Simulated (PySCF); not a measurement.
**ADC(2)/def2-SVP (root kind ee) run of C2H5AlS (SMILES C=[C]([AlH2])S)**

We compute the excited states of C2H5AlS. Input form: a Python script.

The results are computed with PySCF 2.14.0.

**1. The molecule**

The species is C2H5AlS (9 atoms), meant as a singlet with charge 0. SMILES: `C=[C]([AlH2])S`. The coordinates come from a PBE0-D4/def2-TZVP relaxation. This is one conformer, not always the lowest.

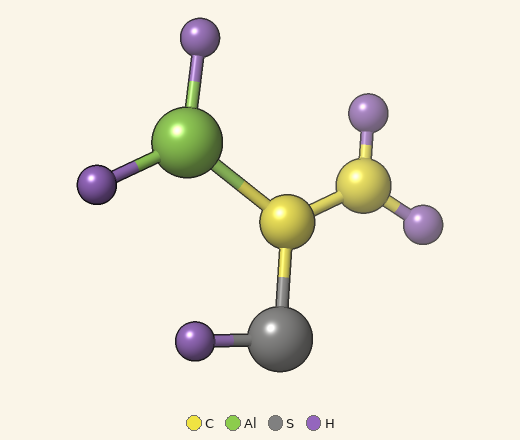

The structure, seen from a chosen angle (carbon yellow, aluminium green, sulfur grey, hydrogen purple).

**2. The excited states at ADC(2)/def2-SVP (root kind ee)**

The input, mol.xyz:

```xyz
9

C     -0.052000     1.292400    -0.845400
C     -0.306500     0.328600     0.050700
Al     0.856000    -1.226200     0.087600
S     -1.665000     0.490100     1.153000
H      0.786500     1.197000    -1.528500
H     -0.647600     2.198400    -0.942300
H      2.057300    -1.282500    -0.943100
H      0.559000    -2.374400     1.142300
H     -1.499300    -0.669600     1.808500
```

The input, job.py:

```python
from pyscf import gto, adc

mol = gto.M(
    atom='mol.xyz',
    max_memory=1860,
    spin=0,
    verbose=3,
    basis='def2-svp',
)

mf = mol.RHF()
mf.conv_tol = 1e-10
mf.kernel()
if not mf.converged:
    mf = mf.newton().run(mf.mo_coeff, mf.mo_occ)

myadc = adc.ADC(mf, frozen=12)
myadc.method = 'adc(2)'

myadc.method_type = 'ee'
e, vec, osc, x = myadc.kernel(nroots=3)

roots = e * 27.211386
print('root  energy (eV)  strength')
for i, (w, f) in enumerate(zip(roots, osc), 1):
    print('%3d %10.4f %10.5f' % (i, w, f))
```

On the command line:

```sh
$ OMP_NUM_THREADS=1 python job.py
```

Output:

```text
converged SCF energy = -717.795649624963
MP2 correlation energy of reference state (a.u.) = -0.46197452
root  energy (eV)  strength
  1     4.5636    0.05830
  2     5.3667    0.00031
  3     5.8887    0.00030
```

Wall time 19 s (1 thread of Arm Neoverse V1, shared host); peak memory 0.66 GiB.

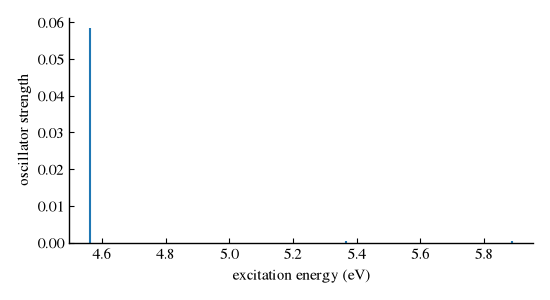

Vertical excitations as sticks.

The roots found:

| excited state | energy (eV) | strength |
| --- | --- | --- |
| 1 | 4.564 | 0.0583 |
| 2 | 5.367 | 0.0003 |
| 3 | 5.889 | 0.0003 |

**3. Results**

At ADC(2)/def2-SVP (root kind ee), 12 core orbitals frozen:

| quantity | value |
| --- | --- |
| dipole moment (Hartree–Fock density) | 1.05 D |
| HOMO energy (Hartree–Fock orbitals) | -8.75 eV |
| LUMO energy (Hartree–Fock orbitals) | 1.09 eV |
| HOMO–LUMO gap (Hartree–Fock orbitals) | 9.84 eV |
| correlation energy (12 core orbitals frozen) | -462.0 mEh |
| lowest excitation energy | 4.56 eV |

In words: The brightest of the 3 transitions from the ground state lies at 4.56 eV (272 nm, f = 0.058).
